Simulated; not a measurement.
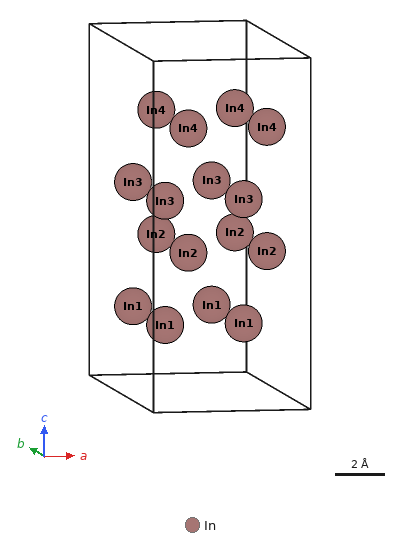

Fig. 1: The input geometry (spheres-only view of the 2 × 2 repeat of the cell, with the vacuum cut short, seen slightly off an axis; atoms are numbered from 1 in the order of the input). An atom can appear more than once, as a periodic image.

# Geometry relaxation, with input and output: In (part 1 of 2)

- system: In (slab, 4 atoms in the cell)
- method: DFT, PBEsol, plane waves, PAW

The run did not end well. Figures and captions count atoms from 1; the log counts them from 0 in places.

**The input**
```yaml
crystal:
  lattice:
    - [3.2257693576, 0.0, 0.0]
    - [-1.0752564525, 3.0412845164, 0.0]
    - [0.0, 0.0, 23.9015]
  atoms:
    - { symbol: In, position: [0.25, 0.25, 0.3347072578] }
    - { symbol: In, position: [0.75, 0.75, 0.4449024188] }
    - { symbol: In, position: [0.25, 0.25, 0.5550975805] }
    - { symbol: In, position: [0.75, 0.75, 0.6652927422] }
kpoints:
  mp_grid: { grid: [12, 12, 1] }
scf:
  occupations: { method: fermi_dirac, width: 0.1 }
  lower_state_search: full
  eigensolver: { kind: davidson }
hamiltonian:
  xc: pbesol
  pseudopotentials: { kind: paw }
output:
  forces: true
  stress: true
  eigenvalues: true
relax:
  f_tol: 0.01
  max_steps: 40
efield:
  axis: 3
  amplitude: 0
  dipole_correction: true
```

Hardware: 1 thread of Arm Neoverse V2, 24 GiB of memory available, shared host.

Command:
```bash
dft run input.yaml --threads 1 --pin off --max-ram 3584MiB --backend cpu --events-out ev --progress --plain --runs-dir out
```

**Log**
```
Warning: output.stress: scf.convergence.dr2_threshold = 1e-7 eV (the SCF's general default) is looser than the 4e-10 eV advised for a printed stress (1e-10 eV for each atom of the cell: 4). What an SCF threshold leaves in a stress goes as its square root, and in the free energy as the threshold itself, and one threshold admits the most on a small cell: of the crystals measured, under no hybrid functional and no lock of the moments, on runs that ended without the residual-converged pass, on stresses that held no estimate of that error, the worst erred by over 100 MPa in a component at 1e-7 eV an atom and by under 5 at 1e-10. Every solve of this run answers to scf.convergence.dr2_threshold, and the tensor of one is reported: a single SCF on the reported geometry and on this run's grids (its basis.xc_grid and basis.ecutrho_ratio typed), with scf.convergence.dr2_threshold at 4e-10 eV or tighter, prints it and tightens no other solve. Else set scf.convergence.dr2_threshold to 4e-10 eV or tighter. The threshold is an SCF's pass mark: one that does not reach it within its budget of iterations ends unconverged, or closes short of it on a stop that the run arms, and scf.convergence.dr2_threshold's page says what that costs each kind of run
the run goes by scf.lower_state_search full: where its kind and settings allow, a search for a lower-energy state can add stability tests and further SCF calculations, which can take many times as long as the SCF (see the manual's entry of the key); standard usually adds fewer, off none
Engine: dft, aarch64-unknown-linux-gnu
Pseudopotentials: kind: paw
Pseudopotential: In, paw, valence charge 13, recommended cutoff 420 eV (normal), In.paw
Functional definition: PBEsol
  exchange = pbesol_x
  correlation = pbesol_c
Crystal: 4 atoms, lattice volume = 234.485 Å³
Basis set: ecut = 420 eV, 4637 PW (Γ), exchange–correlation on 48×48×320 points (8 copies of the dense FFT grid, shifted against one another)
Bands: 32, of which v1, the nominal top of the filled ones, is band 26 counted from 1 (25 counted from 0)
Symmetry: 4 space group operations
k-points: 43 of 144
Non-local potential: In, projectors of the file, l = 0: 2, l = 1: 2, l = 2: 2, l = 3: 2
PAW form: soft (Blöchl's): semilocal exchange-correlation on the pseudo side does not see the compensation charge
PAW frozen core: In, regenerated for the run's functional, and the local potential with it (the file was generated under x = pbe(κ = 0.804, μ = 0.2195149727645171), c = pbe(β = 0.06672455060314922))
PAW one-centre angular grid: In, 590 points (default); XC on 64 Gauss nodes
Initial density: superposition of atomic densities (neutral atoms: chi_scale 0, normalization atom), corrected by the library's trained network
Initial wavefunctions: pseudopotential atomic-orbital guess
Functional: x = pbesol(κ = 0.804, μ = 0.12345679012345678), c = pbesol(β = 0.046)
SCF iter   1: F=—  HF=-22101.084383 eV  |F-HF|=—  |Δ(HF+E_count)|=         —  Δρ=2.45e-3  dr2=2.15e-2  ethr=1.77e-3  p=0.000 e·Å  D=6.06e-10 V/Å  ΔV_dip=-0.00 eV  dr2_dipole=9.45e-11  V_vac-E_F(+/−)=4.06/4.06 eV  ⟨swp⟩=10.1  Hψ=6673  notcnv=1  reapply=6
efield: sawtooth ramp at fractional position 0.9500 (placed from the atoms, in the widest stretch of the axis that holds none; the zero of the levels goes with the place), width 0.1000; the density the first Hamiltonian is built on has a dipole p = 0.000 e·Å; the dipole correction subtracts the counter field D = 6.06e-10 V/Å, which shifts the + side's vacuum level by -0.00 eV against the − side's; the planar-averaged density in the ramp window peaks in size at 5.8e-5 e/Å³
preconditioner: auto → LDOS  [metal: Δε(μ)=0.067 eV  Ē_g=14.554 eV  σ=0.100 eV  W_gap=0.17  n_scr=28 (ndim 8)  ℏωp=17.5 eV  f_vac=0.505  D(μ)=1.95/eV (n_scr^D=8)  β→1.0]
SCF iter   2: F=—  HF=-22101.082320 eV  |F-HF|=—  |Δ(HF+E_count)|=   2.06e-3  Δρ=2.32e-3  dr2=9.99e-3  ethr=4.13e-5  p=0.000 e·Å  D=3.18e-6 V/Å  ΔV_dip=-0.00 eV  dr2_dipole=2.78e-12  V_vac-E_F(+/−)=3.80/3.80 eV  ⟨swp⟩=5.0  Hψ=4657  notcnv=0  defer=9
iter 3 solved again at ethr=5.05e-7 eV; its pass at ethr=1.92e-5 eV (dr2=2.63e-4 eV) is discarded
SCF iter   3: F=—  HF=-22101.078182 eV  |F-HF|=—  |Δ(HF+E_count)|=   4.14e-3  Δρ=2.36e-4  dr2=2.97e-4  ethr=5.05e-7  p=-0.000 e·Å  D=-1.25e-6 V/Å  ΔV_dip=0.00 eV  dr2_dipole=1.00e-10  V_vac-E_F(+/−)=3.81/3.81 eV  ⟨swp⟩=4.3  Hψ=6670  notcnv=0  defer=1
SCF iter   4: F=—  HF=-22101.078142 eV  |F-HF|=—  |Δ(HF+E_count)|=   4.03e-5  Δρ=3.97e-5  dr2=8.46e-6  ethr=5.05e-7  p=-0.000 e·Å  D=-5.19e-7 V/Å  ΔV_dip=0.00 eV  dr2_dipole=4.92e-12  V_vac-E_F(+/−)=3.77/3.77 eV  ⟨swp⟩=3.8  Hψ=2826  notcnv=0  defer=5
iter 5 did not close the SCF: its close was put off for the readings that it lacked (scf_convergence_deferred on its scf_iter line)
SCF iter   5: F=-22101.078146 eV  HF=-22101.078146 eV  |F-HF|=7.55e-7  |Δ(HF+E_count)|=   4.36e-6  Δρ=1.80e-5  dr2=1.24e-6  ethr=1.63e-8  p=-0.000 e·Å  D=-8.56e-8 V/Å  ΔV_dip=0.00 eV  dr2_dipole=2.15e-12  V_vac-E_F(+/−)=3.76/3.76 eV  ⟨swp⟩=4.8  Hψ=4093  notcnv=0  defer=3
SCF iter   6: F=-22101.078146 eV  HF=-22101.078146 eV  |F-HF|=1.69e-8  |Δ(HF+E_count)|=   7.26e-8  Δρ=6.14e-6  dr2=9.35e-8  ethr=2.39e-9  p=-0.000 e·Å  D=-1.99e-7 V/Å  ΔV_dip=0.00 eV  dr2_dipole=1.29e-12  V_vac-E_F(+/−)=3.76/3.76 eV  ⟨swp⟩=3.6  Hψ=2950  notcnv=0  defer=2
the search or the solves at the SCF's close seem to have found levels that the self-consistency loop had missed (the run counts 1). By its estimate they hold under 1e-12 electrons; where the run keeps them, the occupations were computed again with them
SCF 1 converged in 6 iterations: F = -22101.078146 eV  dr2 = 9.35e-8
  Residual-converged pass: ⟨swp⟩=3.4  Hψ=3618  notcnv=0  max |occ|·‖R‖ = 3.3e-5 eV (tolerance 3.3e-5 eV)  dr2=9.59e-8  dr2_onsite=7.10e-9  max |Δocc| = 2.4e-9
  greatest PAW one-centre occupation: 0.982 electrons in one spin orbital (limit 2), on the In atom at site 0 (counted from 0), in its partial waves of l = 2
relax step   1: F+E_penalty+E_count = -22101.07814638 eV  Δ(F+E_penalty+E_count) = +0.000e0 eV  max|allowed force component| = 1.116e-1 eV/Å  Δτ_max = 0.0000 Å  (6 SCF iters, dr2 threshold 2.50e-6 eV, accepted)
Initial density: handed on by an earlier stage of this run
Initial wavefunctions: those handed on with the density
iter 1 solved again at ethr=2.69e-5 eV; its pass at ethr=1.00e-1 eV (dr2=1.40e-2 eV) is discarded
SCF iter   1: F=—  HF=-22101.095310 eV  |F-HF|=—  |Δ(HF+E_count)|=         —  Δρ=1.70e-3  dr2=1.92e-2  ethr=2.69e-5  p=-0.000 e·Å  D=-1.99e-7 V/Å  ΔV_dip=0.00 eV  dr2_dipole=1.70e-12  V_vac-E_F(+/−)=3.81/3.81 eV  ⟨swp⟩=6.3  Hψ=7431  notcnv=0  defer=6
efield: sawtooth ramp at fractional position 0.9500 (handed on by an earlier solve), width 0.1000; the density the first Hamiltonian is built on has a dipole p = -0.000 e·Å; the dipole correction subtracts the counter field D = -1.99e-7 V/Å, which shifts the + side's vacuum level by +0.00 eV against the − side's; the planar-averaged density in the ramp window peaks in size at 6.1e-7 e/Å³
preconditioner: auto → LDOS  [metal: Δε(μ)=0.046 eV  Ē_g=14.682 eV  σ=0.100 eV  W_gap=0.12  n_scr=28 (ndim 8)  ℏωp=17.5 eV  f_vac=0.515  D(μ)=1.89/eV (n_scr^D=8)  β→1.0]
iter 2 solved again at ethr=1.01e-6 eV; its pass at ethr=2.69e-5 eV (dr2=5.27e-4 eV) is discarded
SCF iter   2: F=—  HF=-22101.093673 eV  |F-HF|=—  |Δ(HF+E_count)|=   1.64e-3  Δρ=3.27e-4  dr2=4.84e-4  ethr=1.01e-6  p=-0.000 e·Å  D=-3.69e-7 V/Å  ΔV_dip=0.00 eV  dr2_dipole=1.41e-11  V_vac-E_F(+/−)=3.81/3.81 eV  ⟨swp⟩=4.2  Hψ=5823  notcnv=0  defer=2
SCF iter   3: F=—  HF=-22101.093700 eV  |F-HF|=—  |Δ(HF+E_count)|=   2.63e-5  Δρ=2.80e-4  dr2=2.97e-4  ethr=9.31e-7  p=0.000 e·Å  D=6.16e-8 V/Å  ΔV_dip=-0.00 eV  dr2_dipole=3.09e-12  V_vac-E_F(+/−)=3.82/3.82 eV  ⟨swp⟩=4.2  Hψ=4165  notcnv=0  defer=1
SCF iter   4: F=—  HF=-22101.093615 eV  |F-HF|=—  |Δ(HF+E_count)|=   8.47e-5  Δρ=3.95e-5  dr2=4.35e-6  ethr=5.71e-7  p=-0.000 e·Å  D=-3.56e-8 V/Å  ΔV_dip=0.00 eV  dr2_dipole=4.17e-14  V_vac-E_F(+/−)=3.82/3.82 eV  ⟨swp⟩=3.8  Hψ=3552  notcnv=0
SCF iter   5: F=-22101.093618 eV  HF=-22101.093618 eV  |F-HF|=3.42e-7  |Δ(HF+E_count)|=   3.66e-6  Δρ=1.13e-5  dr2=6.05e-7  ethr=8.36e-9  p=-0.000 e·Å  D=-1.38e-8 V/Å  ΔV_dip=0.00 eV  dr2_dipole=4.62e-14  V_vac-E_F(+/−)=3.82/3.82 eV  ⟨swp⟩=4.7  Hψ=4101  notcnv=0
the search or the solves at the SCF's close seem to have found levels that the self-consistency loop had missed (the run counts 1). By its estimate they hold under 1e-12 electrons; where the run keeps them, the occupations were computed again with them
SCF 2 converged in 5 iterations: F = -22101.093618 eV  dr2 = 6.05e-7
  Residual-converged pass: ⟨swp⟩=4.1  Hψ=3944  notcnv=0  max |occ|·‖R‖ = 1.9e-5 eV (tolerance 1.9e-5 eV)  dr2=6.57e-7  dr2_onsite=9.67e-8  max |Δocc| = 1.1e-8
relax step   2: F+E_penalty+E_count = -22101.09361810 eV  Δ(F+E_penalty+E_count) = -1.547e-2 eV  max|allowed force component| = 3.257e-2 eV/Å  Δτ_max = 0.1002 Å  (5 SCF iters, dr2 threshold 7.78e-7 eV, accepted)
SCF iter   1: F=—  HF=-22101.093863 eV  |F-HF|=—  |Δ(HF+E_count)|=         —  Δρ=1.01e-4  dr2=4.56e-5  ethr=1.21e-6  p=-0.000 e·Å  D=-1.38e-8 V/Å  ΔV_dip=0.00 eV  dr2_dipole=5.55e-14  V_vac-E_F(+/−)=3.82/3.82 eV  ⟨swp⟩=5.1  Hψ=3843  notcnv=0
efield: sawtooth ramp at fractional position 0.9500 (handed on by an earlier solve), width 0.1000; the density the first Hamiltonian is built on has a dipole p = -0.000 e·Å; the dipole correction subtracts the counter field D = -1.38e-8 V/Å, which shifts the + side's vacuum level by +0.00 eV against the − side's; the planar-averaged density in the ramp window peaks in size at 5.7e-7 e/Å³
preconditioner: auto → LDOS  [metal: Δε(μ)=0.028 eV  Ē_g=14.669 eV  σ=0.100 eV  W_gap=0.07  n_scr=28 (ndim 8)  ℏωp=17.5 eV  f_vac=0.515  D(μ)=1.89/eV (n_scr^D=8)  β→1.0]
SCF iter   2: F=—  HF=-22101.093860 eV  |F-HF|=—  |Δ(HF+E_count)|=   2.45e-6  Δρ=5.41e-5  dr2=1.02e-5  ethr=8.77e-8  p=-0.000 e·Å  D=-1.30e-8 V/Å  ΔV_dip=0.00 eV  dr2_dipole=2.98e-14  V_vac-E_F(+/−)=3.82/3.82 eV  ⟨swp⟩=4.2  Hψ=3684  notcnv=0
SCF iter   3: F=—  HF=-22101.093859 eV  |F-HF|=—  |Δ(HF+E_count)|=   6.44e-7  Δρ=1.91e-5  dr2=2.35e-6  ethr=1.97e-8  p=0.000 e·Å  D=1.49e-10 V/Å  ΔV_dip=-0.00 eV  dr2_dipole=5.36e-16  V_vac-E_F(+/−)=3.82/3.82 eV  ⟨swp⟩=4.2  Hψ=3818  notcnv=0
SCF iter   4: F=—  HF=-22101.093859 eV  |F-HF|=—  |Δ(HF+E_count)|=   4.35e-7  Δρ=6.84e-6  dr2=2.48e-7  ethr=4.52e-9  p=-0.000 e·Å  D=-2.15e-9 V/Å  ΔV_dip=0.00 eV  dr2_dipole=2.73e-16  V_vac-E_F(+/−)=3.83/3.83 eV  ⟨swp⟩=3.1  Hψ=2692  notcnv=0
iter 5 solved again at ethr=7.85e-12 eV; its pass at ethr=4.77e-10 eV (dr2=4.08e-9 eV) is discarded
SCF iter   5: F=-22101.093859 eV  HF=-22101.093859 eV  |F-HF|=5.20e-10  |Δ(HF+E_count)|=   6.68e-9  Δρ=1.36e-6  dr2=3.92e-9  ethr=7.85e-12  p=-0.000 e·Å  D=-2.47e-9 V/Å  ΔV_dip=0.00 eV  dr2_dipole=2.09e-14  V_vac-E_F(+/−)=3.83/3.83 eV  ⟨swp⟩=4.2  Hψ=7727  notcnv=0
SCF 3 converged in 5 iterations: F = -22101.093859 eV  dr2 = 3.92e-9
  Residual-converged pass: ⟨swp⟩=2.4  Hψ=2683  notcnv=0  max |occ|·‖R‖ = 6.6e-6 eV (tolerance 6.7e-6 eV)  dr2=4.28e-9  dr2_onsite=1.52e-9  max |Δocc| = 2.0e-10
relax step   3: F+E_penalty+E_count = -22101.09385898 eV  Δ(F+E_penalty+E_count) = -2.409e-4 eV  max|allowed force component| = 9.327e-4 eV/Å  Δτ_max = 0.0053 Å  (5 SCF iters, accepted)
SCF converged after 5 iterations
Free energy (F): -22101.093859 eV
Harris-Foulkes:  -22101.093859 eV  (|F-HF|=5.20e-10)
Internal energy: -22101.031888 eV  (E = F + TS)
E sigma→0 (E₀):  -22101.062874 eV
Entropy (-TS):   -0.061971 eV (-15.493 meV/atom)
Fermi energy:    2.409531 eV
Dipole field:    D = -0.000000 V/Å  (p = -0.000000 e·Å, saw-weighted, corrected)
Work function:   Φ+ = 3.8251 eV   Φ− = 3.8251 eV
Levels:          The Fermi level and band energies are counted from a zero that moves with the ramp; work functions are not
```

The run behind this (4 atoms in its input) was stopped at its time limit after 8.1 min of wall time on one thread of Arm Neoverse V2. The machine was shared with other jobs. The program was a development build.
